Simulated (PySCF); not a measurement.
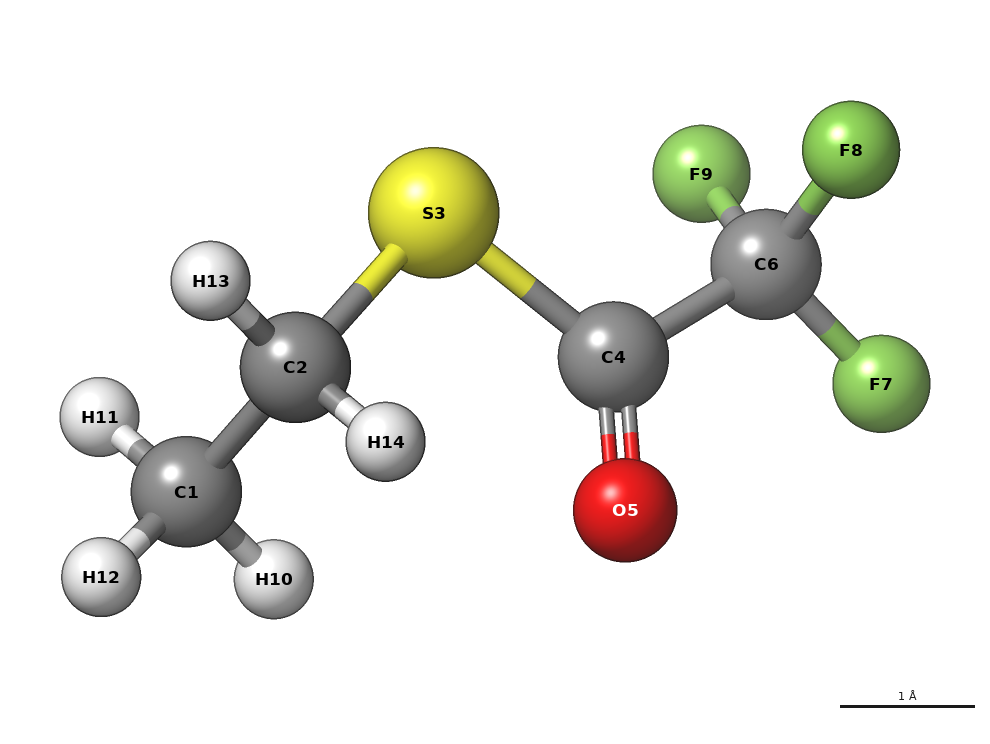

Orthographic view with a scale bar. Computed geometry: PBE0-D3(BJ)/def2-SVP optimisation. No frequency run is at hand to confirm it as a minimum.

Give an XYZ file in the frame of the picture: x to the right, y up, z towards the viewer, origin at the mean of the atomic positions.

```xyz
14
C4H5F3OS
C   -2.04  -0.90   0.20
C   -1.22   0.03   1.07
S   -0.19   1.19   0.13
C    1.16   0.11  -0.22
O    1.25  -1.04   0.12
C    2.30   0.80  -1.00
F    3.16  -0.09  -1.44
F    2.94   1.66  -0.21
F    1.82   1.48  -2.04
H   -1.39  -1.55  -0.39
H   -2.69  -0.34  -0.49
H   -2.68  -1.54   0.83
H   -1.86   0.68   1.69
H   -0.55  -0.52   1.74
```

Timing: the PBE0-D3(BJ)/def2-SVP geometry optimisation behind this (14 atoms in its input) took 76 s of wall time on one thread (processor not recorded).
